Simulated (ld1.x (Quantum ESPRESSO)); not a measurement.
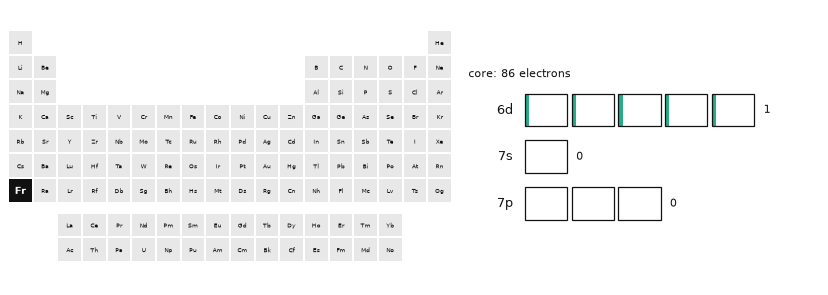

Figure 1. Left, the place of francium in the periodic table; right, the valence shells of the reference configuration: a box for each of the 2l + 1 orbitals, shaded by the share of the shell that is filled, with the electron count at the right. The shells are those of the unaltered input.

Pseudopotential generation for Fr (part 1 of 2)

- system: francium (Fr, Z = 87), core [Rn], reference valence 6d1 7s0 7p0, valence charge 1. (This line and the method describe the unaltered input from which the odd one was made.)
- method: ultrasoft potential, LDA (PZ), fully relativistic, made with ld1.x (Quantum ESPRESSO) 7.5

## Input
```
 &input
   title='Fr', zed=87., rel=2, dft='PZ', iswitch=3,
   config='[Rn] 5f-2 6d1 7s0 7p0', rel_dist='average',
   nld=7, rlderiv=4.75, eminld=-2.0, emaxld=5.0, deld=0.02
 /
 &inputp
   pseudotype=3, tm=.true., lloc=-1, rcloc=3.40,
   nlcc=.true., new_core_ps=.true., rcore=2.50,
   which_augfun='PSQ', rmatch_augfun_nc=.true.,
   file_pseudopw='Fr.UPF', file_wfcaegen='ae.wfc', file_wfcncgen='nc.wfc', file_beta='beta', file_chi='chi', file_wfcusgen='us.wfc'
 /
8
7S  1  0   0.00   0.00  3.70  4.15  0.0
7S  1  0   0.00   1.60  3.70  4.15  0.0
7P  2  1   0.00   0.00  3.10  3.90  0.0
7P  3  1   0.00   4.10  3.10  3.90  0.0
6D  3  2   1.00   0.00  3.55  4.35  0.0
6D  3  2   0.00   3.65  3.55  4.35  0.0
5F  4  3  -2.00   0.05  3.45  4.40  0.0
5F  4  3  -2.00   1.00  3.45  4.40  0.0
 &test
   configts(1)='6d1 7s0 7p0'
 /
```

Run as:
```bash
ld1.x < Fr.in > Fr.out
```

## The program's output
```
     Program LD1 v.7.5
 classical turning point too close to mesh           7           0          -1
 classical turning point too close to mesh           7           1           1
 classical turning point too close to mesh           7           1          -2
     --------------------------- All-electron run ----------------------------

     Fr
     dirac relativistic calculation

     atomic number is 87.00
     dft =PZ   lsd =0 sic =0 latt =0  beta=0.20 tr2=1.0E-14
     Exchange-correlation= PZ
                           (   1   1   0   0   0   0   0)
     mesh =1287 r(mesh) = 100.39294 a.u. xmin = -7.00 dx = 0.01250
     1 Ry =  13.60569312 eV, c = 137.03599908

     n l j   nl                  e(Ry)          e(Ha)          e(eV)
     Spin orbit split results
     1 0 0.5 1S 1( 2.00)     -7433.3070     -3716.6535   -101135.2938
     2 0 0.5 2S 1( 2.00)     -1358.5656      -679.2828    -18484.2267
     2 1 0.5 2P 1( 2.00)     -1307.6966      -653.8483    -17792.1188
     2 1 1.5 2P 1( 4.00)     -1094.0209      -547.0105    -14884.9128
     3 0 0.5 3S 1( 2.00)      -335.0412      -167.5206     -4558.4675
     3 1 0.5 3P 1( 2.00)      -311.9673      -155.9837     -4244.5314
     3 1 1.5 3P 1( 4.00)      -263.4891      -131.7446     -3584.9521
     4 0 0.5 4S 1( 2.00)       -81.0017       -40.5008     -1102.0842
     4 1 0.5 4P 1( 2.00)       -70.8063       -35.4031      -963.3684
     4 1 1.5 4P 1( 4.00)       -58.5230       -29.2615      -796.2462
     3 2 1.5 3D 1( 4.00)      -226.1702      -113.0851     -3077.2023
     3 2 2.5 3D 1( 6.00)      -216.0650      -108.0325     -2939.7135
     5 0 0.5 5S 1( 2.00)       -16.2740        -8.1370      -221.4187
     5 1 0.5 5P 1( 2.00)       -12.5223        -6.2611      -170.3740
     5 1 1.5 5P 1( 4.00)        -9.8706        -4.9353      -134.2962
     4 2 1.5 4D 1( 4.00)       -42.0625       -21.0313      -572.2901
     4 2 2.5 4D 1( 6.00)       -39.7779       -19.8889      -541.2053
     6 0 0.5 6S 1( 2.00)        -2.1303        -1.0652       -28.9844
     5 2 1.5 5D 1( 4.00)        -4.4704        -2.2352       -60.8223
     5 2 2.5 5D 1( 6.00)        -4.1034        -2.0517       -55.8291
     4 3 2.5 4F 1( 6.00)       -18.2347        -9.1173      -248.0952
     4 3 3.5 4F 1( 8.00)       -17.6743        -8.8372      -240.4715
     6 1 0.5 6P 1( 2.00)        -1.1937        -0.5968       -16.2407
     6 1 1.5 6P 1( 4.00)        -0.8537        -0.4269       -11.6158
     6 2 1.5 6D 1( 0.40)        -0.0522        -0.0261        -0.7105
     6 2 2.5 6D 1( 0.60)        -0.0460        -0.0230        -0.6252
     7 0 0.5 7S 1( 0.00)        -0.1933        -0.0966        -2.6294
     7 1 0.5 7P 1( 0.00)        -0.0837        -0.0419        -1.1389
     7 1 1.5 7P 1( 0.00)        -0.0682        -0.0341        -0.9273
     Averaged results
     1 0     1S 1( 2.00)     -7433.3070     -3716.6535   -101135.2938
     2 0     2S 1( 2.00)     -1358.5656      -679.2828    -18484.2267
     2 1     2P 1( 6.00)     -1165.2461      -582.6231    -15853.9814
     3 0     3S 1( 2.00)      -335.0412      -167.5206     -4558.4675
     3 1     3P 1( 6.00)      -279.6485      -139.8243     -3804.8119
     4 0     4S 1( 2.00)       -81.0017       -40.5008     -1102.0842
     4 1     4P 1( 6.00)       -62.6174       -31.3087      -851.9536
     3 2     3D 1(10.00)      -220.1071      -110.0535     -2994.7090
     5 0     5S 1( 2.00)       -16.2740        -8.1370      -221.4187
     5 1     5P 1( 6.00)       -10.7545        -5.3772      -146.3222
     4 2     4D 1(10.00)       -40.6917       -20.3459      -553.6392
     6 0     6S 1( 2.00)        -2.1303        -1.0652       -28.9844
     5 2     5D 1(10.00)        -4.2502        -2.1251       -57.8264
     4 3     4F 1(14.00)       -17.9145        -8.9572      -243.7388
     6 1     6P 1( 6.00)        -0.9671        -0.4835       -13.1574
     6 2     6D 1( 1.00)        -0.0485        -0.0242        -0.6593
     7 0     7S 1( 0.00)        -0.1933        -0.0966        -2.6294
     7 1     7P 1( 0.00)        -0.0733        -0.0367        -0.9978

     final scf error:  2.4E-15 reached in  28 iterations

     Etot =  -48632.177430 Ry,  -24316.088715 Ha, -661674.482016 eV

     Ekin =   58012.684546 Ry,   29006.342273 Ha,  789302.783178 eV
     Encl = -124242.745627 Ry,  -62121.372813 Ha,-1690408.669758 eV
     Eh   =   18438.480295 Ry,    9219.240148 Ha,  250868.304550 eV
     Exc  =    -840.596645 Ry,    -420.298322 Ha,  -11436.899986 eV

     normalization and overlap integrals

     s(1S/1S) =  1.000000  <r> =   0.0148  <r2> =    0.0003  r(max) =   0.0090
     s(2S/2S) =  1.000000  <r> =   0.0615  <r2> =    0.0045  r(max) =   0.0528
     s(2P/2P) =  1.000000  <r> =   0.0501  <r2> =    0.0032  r(max) =   0.0386
     s(2P/2P) =  1.000000  <r> =   0.0597  <r2> =    0.0043  r(max) =   0.0466
     s(3S/3S) =  1.000000  <r> =   0.1599  <r2> =    0.0294  r(max) =   0.1491
     s(3P/3P) =  1.000000  <r> =   0.1507  <r2> =    0.0266  r(max) =   0.1383
     s(3P/3P) =  1.000000  <r> =   0.1680  <r2> =    0.0328  r(max) =   0.1548
     s(4S/4S) =  1.000000  <r> =   0.3501  <r2> =    0.1386  r(max) =   0.3317
     s(4P/4P) =  1.000000  <r> =   0.3496  <r2> =    0.1393  r(max) =   0.3276
     s(4P/4P) =  1.000000  <r> =   0.3853  <r2> =    0.1687  r(max) =   0.3621
     s(3D/3D) =  1.000000  <r> =   0.1453  <r2> =    0.0248  r(max) =   0.1205
     s(3D/3D) =  1.000000  <r> =   0.1505  <r2> =    0.0265  r(max) =   0.1236
     s(5S/5S) =  1.000000  <r> =   0.7499  <r2> =    0.6294  r(max) =   0.7023
     s(5P/5P) =  1.000000  <r> =   0.7885  <r2> =    0.6993  r(max) =   0.7291
     s(5P/5P) =  1.000000  <r> =   0.8720  <r2> =    0.8550  r(max) =   0.8058
     s(4D/4D) =  1.000000  <r> =   0.3852  <r2> =    0.1712  r(max) =   0.3531
     s(4D/4D) =  1.000000  <r> =   0.3962  <r2> =    0.1809  r(max) =   0.3621
     s(6S/6S) =  1.000000  <r> =   1.7624  <r2> =    3.4859  r(max) =   1.5826
     s(5D/5D) =  1.000000  <r> =   1.0169  <r2> =    1.1813  r(max) =   0.8906
     s(5D/5D) =  1.000000  <r> =   1.0501  <r2> =    1.2602  r(max) =   0.9246
     s(4F/4F) =  1.000000  <r> =   0.3945  <r2> =    0.1840  r(max) =   0.3116
     s(4F/4F) =  1.000000  <r> =   0.4002  <r2> =    0.1892  r(max) =   0.3156
     s(6P/6P) =  1.000000  <r> =   2.0512  <r2> =    4.7712  r(max) =   1.7711
     s(6P/6P) =  1.000000  <r> =   2.3523  <r2> =    6.2953  r(max) =   2.0069
     s(6D/6D) =  1.000000  <r> =   6.3744  <r2> =   51.8705  r(max) =   3.8443
     s(6D/6D) =  1.000000  <r> =   6.9478  <r2> =   61.1605  r(max) =   4.2486
     s(7S/7S) =  1.000000  <r> =   5.3889  <r2> =   33.2267  r(max) =   4.4664
     s(7P/7P) =  1.000000  <r> =   7.7729  <r2> =   69.4435  r(max) =   6.4179
     s(7P/7P) =  1.000000  <r> =   8.8123  <r2> =   88.5060  r(max) =   7.4565

     ------------------------ End of All-electron run ------------------------

     --------------------- Generating US pseudopotential ---------------------

      Generating local potential from pseudized AE potential:
      Matching radius rcloc =   3.4000

      Local pseudo, rcloc= 3.435 Estimated cut-off energy=     2.10 Ry

      Computing core charge for nlcc:

       r > 2.51 : true rho core
      Core charge pseudized with two Bessel functions
      Integrated core pseudo-charge :  12.95

     Fully relativistic calculation: |psi|^2

     Wfc 7S LC norm =  0.99998081 SC norm =  0.00001839 missing  0.00000080

     Wfc 7P LC norm =  0.99999188 SC norm =  0.00000798 missing  0.00000014

     Wfc 7P LC norm =  0.99999382 SC norm =  0.00000522 missing  0.00000096

     Wfc 6D LC norm =  0.99998496 SC norm =  0.00001486 missing  0.00000018

     Wfc 6D LC norm =  0.99998780 SC norm =  0.00001050 missing  0.00000170
      Wfc-us  7S rcutus= 4.196  Estimated cut-off energy=     6.95 Ry
      Wfc-us  7S rcutus= 4.196  Estimated cut-off energy=     5.61 Ry
      Wfc-us  7P rcutus= 3.893  Estimated cut-off energy=    10.91 Ry
      Wfc-us  7P rcutus= 3.893  Estimated cut-off energy=    10.55 Ry
      Wfc-us  7P rcutus= 3.893  Estimated cut-off energy=     4.75 Ry
      Wfc-us  7P rcutus= 3.893  Estimated cut-off energy=    10.41 Ry
      Wfc-us  6D rcutus= 4.302  Estimated cut-off energy=     6.02 Ry
      Wfc-us  6D rcutus= 4.302  Estimated cut-off energy=     5.99 Ry
      Wfc-us  6D rcutus= 4.302  Estimated cut-off energy=    10.07 Ry
      Wfc-us  6D rcutus= 4.302  Estimated cut-off energy=     9.85 Ry
      Wfc-us  5F rcutus= 4.411  Estimated cut-off energy=     7.31 Ry
      Wfc-us  5F rcutus= 4.411  Estimated cut-off energy=     7.31 Ry
      Wfc-us  5F rcutus= 4.411  Estimated cut-off energy=     7.34 Ry
      Wfc-us  5F rcutus= 4.411  Estimated cut-off energy=     7.26 Ry

      Problem with multipole  7  2: 11  3 l3=  5     -0.0000271
      Problem with multipole  7  2: 12  3 l3=  5     -0.0000369
      Problem with multipole  7  2: 13  3 l3=  5      0.0000140
      Problem with multipole  7  2: 14  3 l3=  5      0.0000146
      Problem with multipole  8  2: 12  3 l3=  3     -0.0000260
      Problem with multipole  8  2: 13  3 l3=  5      0.0000129
      Problem with multipole  8  2: 14  3 l3=  5      0.0000134
      Problem with multipole  9  2:  9  2 l3=  0      0.0000188
      Problem with multipole  9  2:  9  2 l3=  2      0.0002329
      Problem with multipole  9  2:  9  2 l3=  4      0.0027970
      Problem with multipole  9  2: 10  2 l3=  4     -0.0000319
      Problem with multipole  9  2: 13  3 l3=  5     -0.0000453
      Problem with multipole  9  2: 14  3 l3=  5     -0.0000459
      Problem with multipole 10  2: 10  2 l3=  4     -0.0000190
      Problem with multipole 10  2: 13  3 l3=  5     -0.0000435
      Problem with multipole 10  2: 14  3 l3=  5     -0.0000440
      Problem with multipole 11  3: 11  3 l3=  6     -0.0000625
      Problem with multipole 11  3: 12  3 l3=  6     -0.0000644
      Problem with multipole 11  3: 13  3 l3=  6      0.0000288
      Problem with multipole 11  3: 14  3 l3=  6      0.0000303
      Problem with multipole 12  3: 12  3 l3=  6     -0.0000677
      Problem with multipole 12  3: 13  3 l3=  6      0.0000289
      Problem with multipole 12  3: 14  3 l3=  6      0.0000304
      Problem with multipole 13  3: 13  3 l3=  6     -0.0000515
      Problem with multipole 13  3: 14  3 l3=  6     -0.0000542
      Problem with multipole 14  3: 14  3 l3=  6     -0.0000583

     Q pseudized with Bessel functions
     Expected ecutrho=     346.1492 due to l1=  2   l2=  2

     ------------------- End of pseudopotential generation -------------------

 classical turning point too close to mesh           7           0          -1
 classical turning point too close to mesh           7           1           1
 classical turning point too close to mesh           7           1          -2
```

(Continued in part 2.) Outcome of the run: generated; ld1.x warns of wrong node counts; the input is odd on purpose.

Timing: the calculation behind this needed 1.9 s of wall time on one thread (processor not recorded).
